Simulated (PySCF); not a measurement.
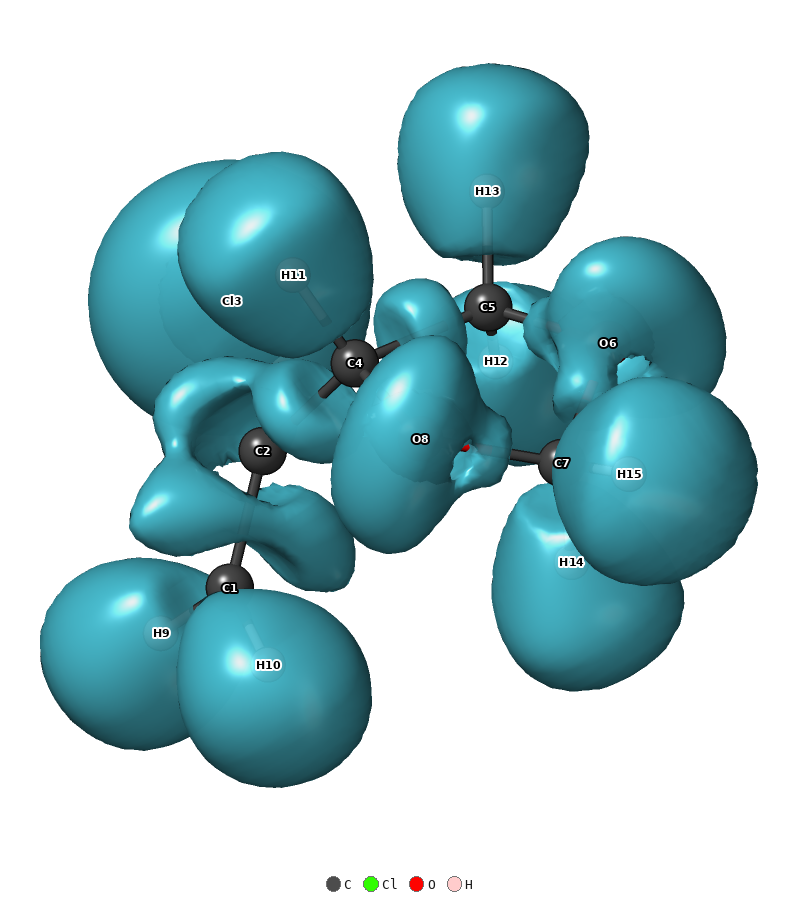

Figure 1: C5H7ClO2 (charge −1, doublet). Isosurface of the ELF at 0.75 (cyan), seen at a tilt. Only the valence region is drawn (cores and ρ < 0.01 e/Å³ removed).

Geometry: GFN2-xTB; at this geometry the atoms fall into two loosely joined parts.

Computed with UKS B3LYP, pcH-1 on C Cl H O, non-relativistic, mean-field spin-orbit, GIAO in PySCF 2.14.0, density-fitted response routines.

```xyz
15

C     2.1274   -0.4671   -0.5735
C     1.3365    0.4629   -0.1120
Cl    1.8791    1.6886    1.9520
C    -0.0749    0.7686   -0.3279
C    -0.9053    0.5327    0.9566
O    -1.9995   -0.2787    0.5511
C    -1.5203   -0.9662   -0.5666
O    -0.7706   -0.0784   -1.3127
H     3.1570   -0.5417   -0.2570
H     1.8159   -1.2158   -1.3130
H    -0.1888    1.7921   -0.7024
H    -0.2925    0.0149    1.7011
H    -1.2944    1.4539    1.3867
H    -0.9037   -1.8348   -0.2431
H    -2.3704   -1.3229   -1.1611
```

### Describe the localisation domains.

The surface consists of one region between bonded C–C atoms (shared pairs), seven regions around hydrogen nuclei, one region on C in which the atom's valence shell and bonds are merged, two regions on O in which the atom's valence shell and bonds are merged and one region wrapped around Cl (its valence shell). Along the contacts the grid gives the following. C2···Cl3 (2.46 Å): the ELF dips to about 0.25 between them. C–C (1.31 Å): the ELF peaks at about 0.90 between the atoms: a short, multiple covalent bond.

The PySCF run behind this (15 atoms in its input) took 46 s on one thread of AMD EPYC 9B45, with a peak memory of 1.1 GiB. The host was shared with other jobs.
